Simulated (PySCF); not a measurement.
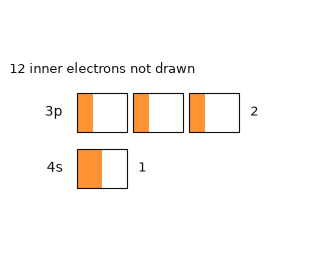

*The outer shells of the nominal configuration: a box for each of the 2l + 1 orbitals, shaded by the share of the shell that is filled, with the electron count at the right.*

# P: atomic calculation

- system: P, configuration 1s2 2s2 2p6 3s2 3p2 4s1, multiplicity 4.
- method: unrestricted PBE0, def2-QZVPPD, non-relativistic, point nucleus (PySCF)

**Summary**

- outcome: converged
- total energy: −340.884591 hartree
- kinetic energy: 340.479155 hartree
- ⟨S²⟩: 3.755
- ⟨L²⟩: 2.08
- SCF iterations: 7
- hardware: 1 CPU thread, shared host
- CPU time: 2.5 s (integrals apart)

**Notes**

The driver held the occupations shell by shell, and empty p levels lie below the filled 4s. This is not the ground configuration of the species.

**Input file**
```python
from pyscf import gto, scf, dft, mp, cc
import basis_set_exchange as bse
mol = gto.M(atom="P 0 0 0", charge=0, spin=3, symmetry="D2h",
            basis=gto.basis.parse(bse.get_basis("def2-QZVPPD", elements=["P"], fmt="nwchem")))
mf = dft.UKS(mol, xc="PBE0")
mf.irrep_nelec = {'Ag': (4, 3), 'B1u': (2, 1), 'B2u': (2, 1), 'B3u': (1, 1)}
mf.kernel()
```

The script is an equivalent of what the driver set up; the driver started from orbitals of its own, so the log can be shorter than this script's would be, and it computed the properties (radii, ⟨L²⟩, response) afterwards. It held the occupations shell by shell, which the script's counts by irreducible representation don't always enforce.

**Output (extracts)**
```
damping factor = 0
level_shift factor = 0
DIIS = <class 'pyscf.scf.diis.CDIIS'>
diis_start_cycle = 1
diis_space = 10
diis_damp = 0
SCF conv_tol = 1e-09
SCF conv_tol_grad = None
number electrons alpha = 9  beta = 6
XC functionals = PBE0
    C. Adamo and V. Barone.,  J. Chem. Phys. 110, 6158 (1999)
    M. Ernzerhof and G. E. Scuseria.,  J. Chem. Phys. 110, 5029 (1999)
cycle= 1 E= -340.884293156842  delta_E= -0.00686  |g|= 0.014  |ddm|= 0.383
cycle= 2 E= -340.884521362681  delta_E= -0.000228  |g|= 0.00363  |ddm|= 0.0942
cycle= 3 E= -340.884571343954  delta_E= -5e-05  |g|= 0.00131  |ddm|= 0.0663
cycle= 4 E= -340.8845865601  delta_E= -1.52e-05  |g|= 0.000519  |ddm|= 0.0385
cycle= 5 E= -340.884590958086  delta_E= -4.4e-06  |g|= 0.000157  |ddm|= 0.0267
cycle= 6 E= -340.884591373641  delta_E= -4.16e-07  |g|= 1.84e-05  |ddm|= 0.0112
cycle= 7 E= -340.884591373927  delta_E= -2.85e-10  |g|= 2.29e-06  |ddm|= 0.000318
converged SCF energy = -340.884591373927  <S^2> = 3.7549743  2S+1 = 4.0024864
```

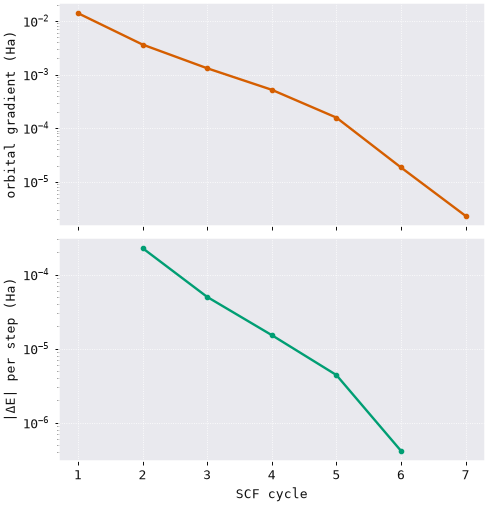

*Convergence: orbital gradient and change of the energy from step to step (the smallest changes aren't drawn) against the SCF cycle.*

The residual falls at every step. It goes from 0.014 to 2.3×10⁻⁶ in 7 steps.

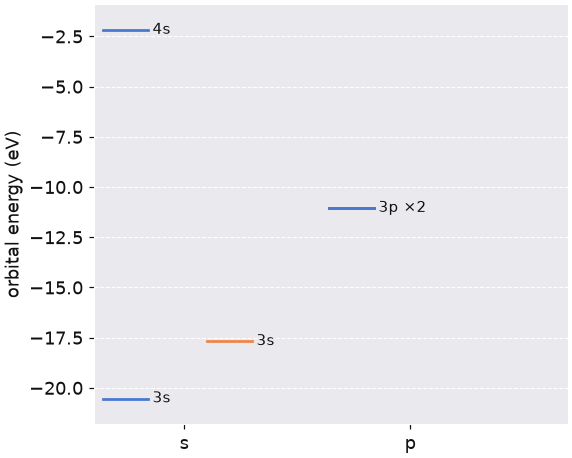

*Orbital energies of the mean field, from the top down to −20.5 eV, by angular momentum, α spin at the left of each column and β at the right; ×n counts the orbitals under one label. Empty levels that the record names by l alone aren't drawn.*

The highest filled orbital is 4s α at −2.19 eV, the lowest empty one p α at −8.25 eV.
